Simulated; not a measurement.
# Geometry relaxation, with input and output: Zn2H4O2 (charge +1) (part 1 of 3)

System: Zn2H4O2, charge +1, multiplicity 2.
Method: UKS PBE0-D4/def2-TZVPP.

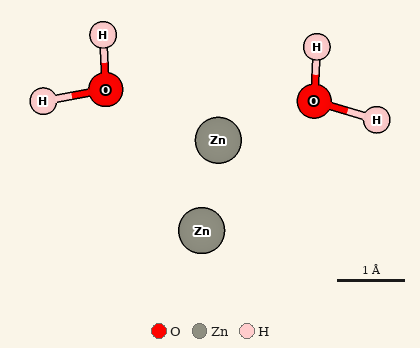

*The structure as given in the input (ball-and-stick view, seen at a tilt). Sticks mark near contacts.*

Bond lengths as drawn: H–O 0.98 Å.

**Input**
```yaml
crystal:
  periodic: [false, false, false]
  atoms:
    - { symbol: O, position_ang: [0.85426165, -1.70877361, 0.34647179] }
    - { symbol: O, position_ang: [-0.82825953, 0.61295262, 1.64559267] }
    - { symbol: Zn, position_ang: [-1.05324881, -0.35391306, -0.73197949] }
    - { symbol: Zn, position_ang: [1.04212252, 0.81925566, -0.11406212] }
    - { symbol: H, position_ang: [0.88645755, -2.21008899, 1.188461] }
    - { symbol: H, position_ang: [1.35465679, -2.27261982, -0.2802551] }
    - { symbol: H, position_ang: [-0.83789924, 0.17005571, 2.52026332] }
    - { symbol: H, position_ang: [-1.33466094, 1.43873148, 1.79642792] }
magnetization:
  spin_polarized: true
  initial_magnetization: 1
total_charge: 1
basis:
  gaussian: { orbitals: def2-TZVPP }
hamiltonian:
  xc: pbe0
  dispersion: d4
relax:
  f_tol: 0.002
  max_steps: 150
```

Launched with:
```bash
dft run input.yaml --threads 4 --pin off --max-ram 10240MiB --backend cpu --events-out ev --progress --plain --runs-dir out
```

**Log**
```
The last accepted step is kept in [file] (removed where the run ends without a failure and the disk answers)
Engine: dft, x86_64-unknown-linux-gnu
Functional definition: PBE0
  parameter a = 0.25
  parameter kappa = 0.804
  parameter beta = 0.06672455060314922
  exchange = (1 - a)*pbe_x(kappa = kappa, mu = beta*pi^2/3) + a*exact_x
  correlation = pbe_c(beta = beta)
1706 factors; their error is unknown
mean field evaluation 1: about -100954.8558 eV, gradient 8.3e1 eV
mean field evaluation 2: about -100843.6341 eV, gradient 1.7e2 eV
mean field evaluation 4: about -100976.2590 eV, gradient 7.3e0 eV
mean field evaluation 8: about -100976.3959 eV, gradient 2.8e-1 eV
mean field evaluation 16: about -100976.5707 eV, gradient 1.2e-3 eV
mean field -100976.57067537 eV, -3710.8205279419 hartree, gradient 3.5e-5 eV, S^2 0.771928; 0 other end points of the search recorded, 0 dependent functions left out
the calculation of the forces begins
reference -100976.57071084 eV, -3710.8205292454 hartree; 40, 39 occupied and 206, 207 virtual orbitals, 1706 factors
relax step   1: F+E_penalty+E_count = -100976.67875566 eV  Δ(F+E_penalty+E_count) = +0.000e0 eV  max|allowed force component| = 1.176e0 eV/Å  Δτ_max = 0.0000 Å  (35 SCF iters, accepted)
these checks for a lower state are left out or cut short: starts, cluster_reference, orbital_swaps, neighbouring_geometries, increment
1706 factors; their error is unknown
mean field -100976.65528550 eV, -3710.8236373070 hartree, gradient 2.1e-5 eV, S^2 0.770574; 0 other end points of the search recorded, 0 dependent functions left out
[... from here on the field's lines of each further geometry are left out, up to the last ...]
relax step   2: F+E_penalty+E_count = -100976.76929007 eV  Δ(F+E_penalty+E_count) = -9.053e-2 eV  max|allowed force component| = 4.771e-1 eV/Å  Δτ_max = 0.0792 Å  (34 SCF iters, accepted)
relax step   3: F+E_penalty+E_count = -100976.79869703 eV  Δ(F+E_penalty+E_count) = -2.941e-2 eV  max|allowed force component| = 1.575e-1 eV/Å  Δτ_max = 0.1645 Å  (35 SCF iters, accepted)
relax step   4: F+E_penalty+E_count = -100976.80367539 eV  Δ(F+E_penalty+E_count) = -4.978e-3 eV  max|allowed force component| = 5.434e-2 eV/Å  Δτ_max = 0.0486 Å  (35 SCF iters, accepted)
relax step   5: F+E_penalty+E_count = -100976.80434958 eV  Δ(F+E_penalty+E_count) = -6.742e-4 eV  max|allowed force component| = 3.024e-2 eV/Å  Δτ_max = 0.0216 Å  (36 SCF iters, accepted)
relax step   6: F+E_penalty+E_count = -100976.80456476 eV  Δ(F+E_penalty+E_count) = -2.152e-4 eV  max|allowed force component| = 1.893e-2 eV/Å  Δτ_max = 0.0130 Å  (36 SCF iters, accepted)
relax step   7: F+E_penalty+E_count = -100976.80462516 eV  Δ(F+E_penalty+E_count) = -6.040e-5 eV  max|allowed force component| = 1.096e-2 eV/Å  Δτ_max = 0.0089 Å  (36 SCF iters, accepted)
relax step   8: F+E_penalty+E_count = -100976.80466549 eV  Δ(F+E_penalty+E_count) = -4.033e-5 eV  max|allowed force component| = 6.395e-3 eV/Å  Δτ_max = 0.0031 Å  (29 SCF iters, accepted)
relax step   9: F+E_penalty+E_count = -100976.80466989 eV  Δ(F+E_penalty+E_count) = -4.403e-6 eV  max|allowed force component| = 9.091e-3 eV/Å  Δτ_max = 0.0016 Å  (28 SCF iters, accepted)
relax step  10: F+E_penalty+E_count = -100976.80468320 eV  Δ(F+E_penalty+E_count) = -1.331e-5 eV  max|allowed force component| = 2.745e-3 eV/Å  Δτ_max = 0.0051 Å  (29 SCF iters, accepted)
relax step  11: F+E_penalty+E_count = -100976.80468847 eV  Δ(F+E_penalty+E_count) = -5.264e-6 eV  max|allowed force component| = 2.184e-3 eV/Å  Δτ_max = 0.0056 Å  (29 SCF iters, accepted)
relax step  12: F+E_penalty+E_count = -100976.80469116 eV  Δ(F+E_penalty+E_count) = -2.697e-6 eV  max|allowed force component| = 2.121e-3 eV/Å  Δτ_max = 0.0043 Å  (29 SCF iters, accepted)
relax step  13: F+E_penalty+E_count = -100976.80470420 eV  Δ(F+E_penalty+E_count) = -1.304e-5 eV  max|allowed force component| = 3.252e-3 eV/Å  Δτ_max = 0.0038 Å  (31 SCF iters, accepted)
relax step  14: F+E_penalty+E_count = -100976.80475600 eV  Δ(F+E_penalty+E_count) = -5.180e-5 eV  max|allowed force component| = 6.694e-3 eV/Å  Δτ_max = 0.0078 Å  (30 SCF iters, accepted)
relax step  15: F+E_penalty+E_count = -100976.80496147 eV  Δ(F+E_penalty+E_count) = -2.055e-4 eV  max|allowed force component| = 1.589e-2 eV/Å  Δτ_max = 0.0175 Å  (38 SCF iters, accepted)
relax step  16: F+E_penalty+E_count = -100976.80565075 eV  Δ(F+E_penalty+E_count) = -6.893e-4 eV  max|allowed force component| = 2.975e-2 eV/Å  Δτ_max = 0.0283 Å  (39 SCF iters, accepted)
relax step  17: F+E_penalty+E_count = -100976.82515152 eV  Δ(F+E_penalty+E_count) = -1.950e-2 eV  max|allowed force component| = 2.257e-1 eV/Å  Δτ_max = 0.1998 Å  (41 SCF iters, accepted)
relax step  18: F+E_penalty+E_count = -100976.86962127 eV  Δ(F+E_penalty+E_count) = -4.447e-2 eV  max|allowed force component| = 3.015e-1 eV/Å  Δτ_max = 0.1982 Å  (37 SCF iters, accepted)
relax step  19: F+E_penalty+E_count = -100976.94426034 eV  Δ(F+E_penalty+E_count) = -7.464e-2 eV  max|allowed force component| = 3.734e-1 eV/Å  Δτ_max = 0.1948 Å  (38 SCF iters, accepted)
relax step  20: F+E_penalty+E_count = -100977.02863177 eV  Δ(F+E_penalty+E_count) = -8.437e-2 eV  max|allowed force component| = 2.469e-1 eV/Å  Δτ_max = 0.1977 Å  (39 SCF iters, accepted)
relax step  21: F+E_penalty+E_count = -100977.11086417 eV  Δ(F+E_penalty+E_count) = -8.223e-2 eV  max|allowed force component| = 2.073e-1 eV/Å  Δτ_max = 0.1951 Å  (39 SCF iters, accepted)
relax step  22: F+E_penalty+E_count = -100977.17186003 eV  Δ(F+E_penalty+E_count) = -6.100e-2 eV  max|allowed force component| = 1.354e-1 eV/Å  Δτ_max = 0.1951 Å  (38 SCF iters, accepted)
relax step  23: F+E_penalty+E_count = -100977.22937869 eV  Δ(F+E_penalty+E_count) = -5.752e-2 eV  max|allowed force component| = 1.263e-1 eV/Å  Δτ_max = 0.2000 Å  (37 SCF iters, accepted)
relax step  24: F+E_penalty+E_count = -100977.26818808 eV  Δ(F+E_penalty+E_count) = -3.881e-2 eV  max|allowed force component| = 1.150e-1 eV/Å  Δτ_max = 0.1957 Å  (37 SCF iters, accepted)
relax step  25: F+E_penalty+E_count = -100977.30407568 eV  Δ(F+E_penalty+E_count) = -3.589e-2 eV  max|allowed force component| = 1.036e-1 eV/Å  Δτ_max = 0.1951 Å  (36 SCF iters, accepted)
relax step  26: F+E_penalty+E_count = -100977.30357068 eV  Δ(F+E_penalty+E_count) = +5.050e-4 eV  max|allowed force component| = 1.319e0 eV/Å  Δτ_max = 0.1966 Å  (36 SCF iters, rejected (line search))
relax step  27: F+E_penalty+E_count = -100977.31597975 eV  Δ(F+E_penalty+E_count) = -1.190e-2 eV  max|allowed force component| = 3.140e-1 eV/Å  Δτ_max = 0.0959 Å  (36 SCF iters, accepted)
relax step  28: F+E_penalty+E_count = -100977.32560052 eV  Δ(F+E_penalty+E_count) = -9.621e-3 eV  max|allowed force component| = 2.725e-1 eV/Å  Δτ_max = 0.0986 Å  (36 SCF iters, accepted)
relax step  29: F+E_penalty+E_count = -100977.33599255 eV  Δ(F+E_penalty+E_count) = -1.039e-2 eV  max|allowed force component| = 5.423e-1 eV/Å  Δτ_max = 0.1467 Å  (35 SCF iters, accepted)
relax step  30: F+E_penalty+E_count = -100977.33415113 eV  Δ(F+E_penalty+E_count) = +1.841e-3 eV  max|allowed force component| = 1.147e0 eV/Å  Δτ_max = 0.1919 Å  (37 SCF iters, rejected (line search))
relax step  31: F+E_penalty+E_count = -100977.34930022 eV  Δ(F+E_penalty+E_count) = -1.331e-2 eV  max|allowed force component| = 3.036e-1 eV/Å  Δτ_max = 0.0959 Å  (35 SCF iters, accepted)
relax step  32: F+E_penalty+E_count = -100977.35985133 eV  Δ(F+E_penalty+E_count) = -1.055e-2 eV  max|allowed force component| = 1.917e-1 eV/Å  Δτ_max = 0.1000 Å  (37 SCF iters, accepted)
relax step  33: F+E_penalty+E_count = -100977.36880838 eV  Δ(F+E_penalty+E_count) = -8.957e-3 eV  max|allowed force component| = 9.666e-2 eV/Å  Δτ_max = 0.1500 Å  (37 SCF iters, accepted)
relax step  34: F+E_penalty+E_count = -100977.37033585 eV  Δ(F+E_penalty+E_count) = -1.527e-3 eV  max|allowed force component| = 3.214e-2 eV/Å  Δτ_max = 0.0706 Å  (37 SCF iters, accepted)
relax step  35: F+E_penalty+E_count = -100977.37066325 eV  Δ(F+E_penalty+E_count) = -3.274e-4 eV  max|allowed force component| = 1.859e-2 eV/Å  Δτ_max = 0.0193 Å  (39 SCF iters, accepted)
relax step  36: F+E_penalty+E_count = -100977.37083630 eV  Δ(F+E_penalty+E_count) = -1.731e-4 eV  max|allowed force component| = 8.865e-3 eV/Å  Δτ_max = 0.0209 Å  (38 SCF iters, accepted)
relax step  37: F+E_penalty+E_count = -100977.37089104 eV  Δ(F+E_penalty+E_count) = -5.474e-5 eV  max|allowed force component| = 8.399e-3 eV/Å  Δτ_max = 0.0244 Å  (39 SCF iters, accepted)
relax step  38: F+E_penalty+E_count = -100977.37094889 eV  Δ(F+E_penalty+E_count) = -5.784e-5 eV  max|allowed force component| = 2.234e-3 eV/Å  Δτ_max = 0.0090 Å  (39 SCF iters, accepted)
relax step  39: F+E_penalty+E_count = -100977.37096829 eV  Δ(F+E_penalty+E_count) = -1.940e-5 eV  max|allowed force component| = 2.656e-3 eV/Å  Δτ_max = 0.0100 Å  (39 SCF iters, accepted)
relax step  40: F+E_penalty+E_count = -100977.37098560 eV  Δ(F+E_penalty+E_count) = -1.731e-5 eV  max|allowed force component| = 9.820e-3 eV/Å  Δτ_max = 0.0161 Å  (38 SCF iters, accepted)
relax step  41: F+E_penalty+E_count = -100977.37100026 eV  Δ(F+E_penalty+E_count) = -1.466e-5 eV  max|allowed force component| = 1.391e-2 eV/Å  Δτ_max = 0.0108 Å  (37 SCF iters, accepted)
relax step  42: F+E_penalty+E_count = -100977.37102134 eV  Δ(F+E_penalty+E_count) = -2.108e-5 eV  max|allowed force component| = 2.455e-2 eV/Å  Δτ_max = 0.0179 Å  (37 SCF iters, accepted)
relax step  43: F+E_penalty+E_count = -100977.37103645 eV  Δ(F+E_penalty+E_count) = -1.511e-5 eV  max|allowed force component| = 2.186e-2 eV/Å  Δτ_max = 0.0059 Å  (39 SCF iters, accepted)
relax step  44: F+E_penalty+E_count = -100977.37106193 eV  Δ(F+E_penalty+E_count) = -2.549e-5 eV  max|allowed force component| = 1.519e-2 eV/Å  Δτ_max = 0.0184 Å  (38 SCF iters, accepted)
relax step  45: F+E_penalty+E_count = -100977.37107051 eV  Δ(F+E_penalty+E_count) = -8.576e-6 eV  max|allowed force component| = 2.060e-2 eV/Å  Δτ_max = 0.0179 Å  (37 SCF iters, accepted)
relax step  46: F+E_penalty+E_count = -100977.37108161 eV  Δ(F+E_penalty+E_count) = -1.110e-5 eV  max|allowed force component| = 1.313e-2 eV/Å  Δτ_max = 0.0030 Å  (31 SCF iters, accepted)
relax step  47: F+E_penalty+E_count = -100977.37109469 eV  Δ(F+E_penalty+E_count) = -1.308e-5 eV  max|allowed force component| = 5.109e-3 eV/Å  Δτ_max = 0.0055 Å  (39 SCF iters, accepted)
relax step  48: F+E_penalty+E_count = -100977.37110430 eV  Δ(F+E_penalty+E_count) = -9.612e-6 eV  max|allowed force component| = 5.525e-3 eV/Å  Δτ_max = 0.0166 Å  (36 SCF iters, accepted)
relax step  49: F+E_penalty+E_count = -100977.37110790 eV  Δ(F+E_penalty+E_count) = -3.600e-6 eV  max|allowed force component| = 1.632e-2 eV/Å  Δτ_max = 0.0185 Å  (36 SCF iters, accepted)
relax step  50: F+E_penalty+E_count = -100977.37111597 eV  Δ(F+E_penalty+E_count) = -8.071e-6 eV  max|allowed force component| = 6.402e-3 eV/Å  Δτ_max = 0.0036 Å  (28 SCF iters, accepted)
relax step  51: F+E_penalty+E_count = -100977.37112042 eV  Δ(F+E_penalty+E_count) = -4.453e-6 eV  max|allowed force component| = 1.670e-3 eV/Å  Δτ_max = 0.0058 Å  (37 SCF iters, accepted)
relax step  52: F+E_penalty+E_count = -100977.37112594 eV  Δ(F+E_penalty+E_count) = -5.511e-6 eV  max|allowed force component| = 5.253e-3 eV/Å  Δτ_max = 0.0151 Å  (37 SCF iters, accepted)
relax step  53: F+E_penalty+E_count = -100977.37112273 eV  Δ(F+E_penalty+E_count) = +3.208e-6 eV  max|allowed force component| = 1.591e-2 eV/Å  Δτ_max = 0.0205 Å  (37 SCF iters, rejected (line search))
relax step  54: F+E_penalty+E_count = -100977.37112883 eV  Δ(F+E_penalty+E_count) = -2.890e-6 eV  max|allowed force component| = 4.927e-3 eV/Å  Δτ_max = 0.0098 Å  (37 SCF iters, accepted)
relax step  55: F+E_penalty+E_count = -100977.37113000 eV  Δ(F+E_penalty+E_count) = -1.176e-6 eV  max|allowed force component| = 6.962e-3 eV/Å  Δτ_max = 0.0096 Å  (36 SCF iters, accepted)
relax step  56: F+E_penalty+E_count = -100977.37113194 eV  Δ(F+E_penalty+E_count) = -1.937e-6 eV  max|allowed force component| = 1.652e-3 eV/Å  Δτ_max = 0.0027 Å  (28 SCF iters, accepted)
relax step  57: F+E_penalty+E_count = -100977.37113276 eV  Δ(F+E_penalty+E_count) = -8.165e-7 eV  max|allowed force component| = 7.010e-4 eV/Å  Δτ_max = 0.0048 Å  (36 SCF iters, accepted)
relax step  58: F+E_penalty+E_count = -100977.37113324 eV  Δ(F+E_penalty+E_count) = -4.841e-7 eV  max|allowed force component| = 2.907e-3 eV/Å  Δτ_max = 0.0104 Å  (37 SCF iters, accepted)
the calculation of the forces begins
reference -100977.27452310 eV, -3710.8463938689 hartree; 40, 39 occupied and 206, 207 virtual orbitals, 1706 factors
relax step  59: F+E_penalty+E_count = -100977.37113361 eV  Δ(F+E_penalty+E_count) = -3.744e-7 eV  max|allowed force component| = 1.114e-3 eV/Å  Δτ_max = 0.0014 Å  (26 SCF iters, accepted)
```

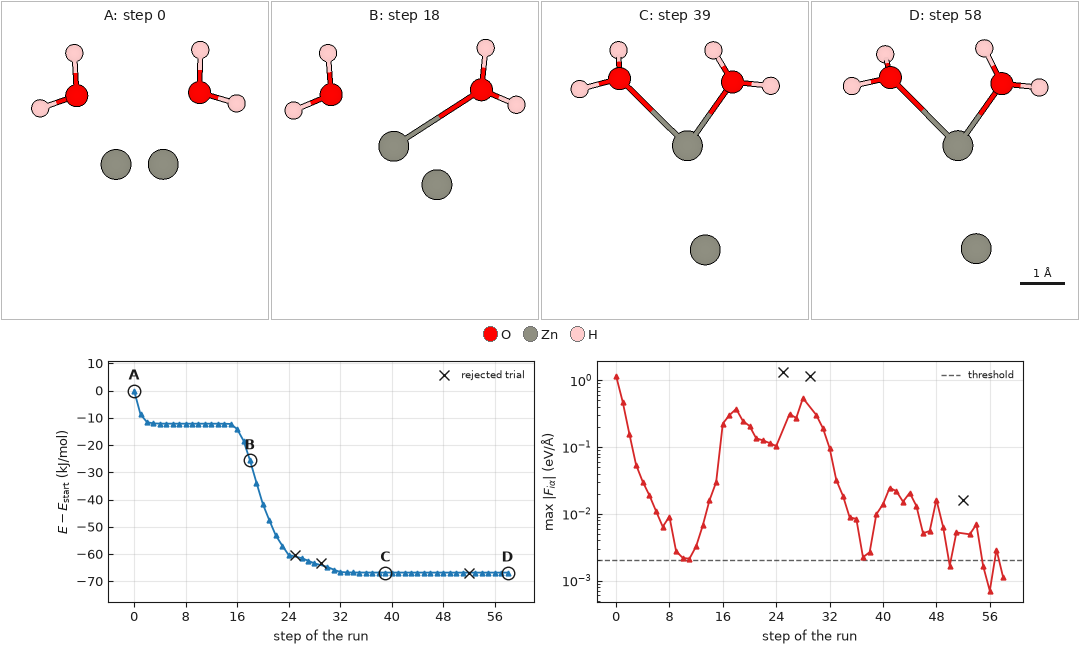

*Frames of the relaxation (ball-and-stick view, seen at a tilt) above the curves, on which the letters mark them (the first geometry is step 0 here and step 1 in the log).*

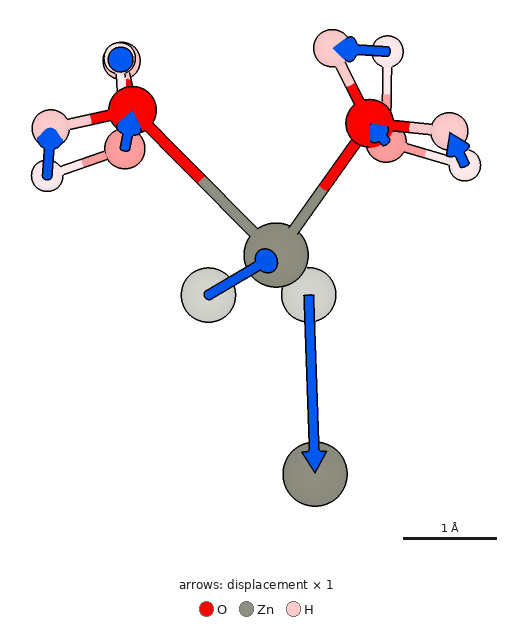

*Start (faint) and end (solid) with the displacements as blue arrows, at true length (ball-and-stick view, seen at a tilt). The two geometries are laid on each other by the best rigid fit.*

After 58 geometry steps the energy has fallen by 66.8 kJ/mol. Largest force component: 1.2 eV/Å at the start, 0.0011 eV/Å at the end. The line search rejected the trial steps at points 25, 29, 52 (counted from 0) and went back. The largest move after the best rigid fit is that of Zn3, 1.95 Å. By element the largest moves are Zn 1.95 Å, H 1.15 Å, O 0.52 Å. Distances before and after: O2–Zn4 2.576 → 2.122 Å, O1–Zn4 2.576 → 2.208 Å, O1–H5 0.980 → 0.963 Å. Among the angles that change: H7–O2–H8 103.8° → 108.1°, H5–O1–H6 103.8° → 106.1°. (Atoms are counted from 1 in the order of the input.)

```
1706 factors; their error is unknown
mean field -100977.27448732 eV, -3710.8463925539 hartree, gradient 1.6e-5 eV, S^2 0.757281; 1 other end points of the search recorded, 0 dependent functions left out
the calculation of the forces begins
reference -100977.27452310 eV, -3710.8463938689 hartree; 40, 39 occupied and 206, 207 virtual orbitals, 1706 factors
Total energy: -100977.37116940 eV, -3710.8499455549 hartree
Atom 0 at     0.989435    -1.600912     0.842919 Å, force     0.000293    -0.000444    -0.000088 eV/Å
Atom 1 at    -0.545755     0.599882     1.837831 Å, force     0.001114    -0.000777     0.000630 eV/Å
Atom 2 at    -1.506312     0.187156    -2.445568 Å, force     0.000027     0.000028     0.000023 eV/Å
Atom 3 at    -0.438953    -0.217624    -0.117754 Å, force    -0.000136    -0.000083    -0.000030 eV/Å
Atom 4 at     0.723452    -2.503664     1.048676 Å, force     0.000807     0.001025    -0.000400 eV/Å
Atom 5 at     1.892651    -1.657215     0.513043 Å, force    -0.001075    -0.000477     0.000468 eV/Å
Atom 6 at     0.035062     0.335631     2.557810 Å, force    -0.001008     0.000528    -0.000793 eV/Å
Atom 7 at    -1.066149     1.352345     2.133963 Å, force    -0.000023     0.000199     0.000190 eV/Å
Dipole moment:     0.541033    -0.266105     1.018207 e Å
```

**Trajectory as extended XYZ (Å, eV, eV/Å), 59 frames, from step=1 to step=59**
```
8
Properties=species:S:1:pos:R:3:forces:R:3 step=1 energy=-100976.67876
O     0.8543   -1.7088    0.3465    0.5712  -1.1763   0.2949
O    -0.8283    0.6130    1.6456   -0.5517   0.3748   1.1628
Zn   -1.0532   -0.3539   -0.7320   -0.2821  -0.0441  -0.2866
Zn    1.0421    0.8193   -0.1141    0.2768   0.2687  -0.1218
H     0.8865   -2.2101    1.1885   -0.0464   0.4215  -0.6425
H     1.3547   -2.2726   -0.2803   -0.4007   0.4747   0.4579
H    -0.8379    0.1701    2.5203    0.0286   0.3173  -0.7008
H    -1.3347    1.4387    1.7964    0.4042  -0.6367  -0.1639
8
Properties=species:S:1:pos:R:3:forces:R:3 step=2 energy=-100976.76929
O     0.8924   -1.7751    0.3427    0.2368  -0.4771   0.1025
O    -0.8655    0.6513    1.7005   -0.2299   0.1660   0.4624
Zn   -1.0658   -0.3228   -0.8036   -0.1877  -0.0610  -0.1344
Zn    1.0530    0.8634   -0.1789    0.1857   0.1483  -0.0242
H     0.9219   -2.2671    1.1764   -0.0391   0.1802  -0.2094
H     1.3865   -2.3313   -0.2771   -0.1371   0.1712   0.1401
H    -0.8729    0.2104    2.5627    0.0331   0.0808  -0.2649
H    -1.3662    1.4669    1.8482    0.1384  -0.2083  -0.0722
```

The PBE0-D4/def2-TZVPP relaxation behind this (8 atoms in its input) took 5.1 min of wall time on 4 threads of AMD EPYC 9R14 (Zen 4), with a peak memory of 1.1 GiB. The host was shared, so the time is rough. The program was a development build.
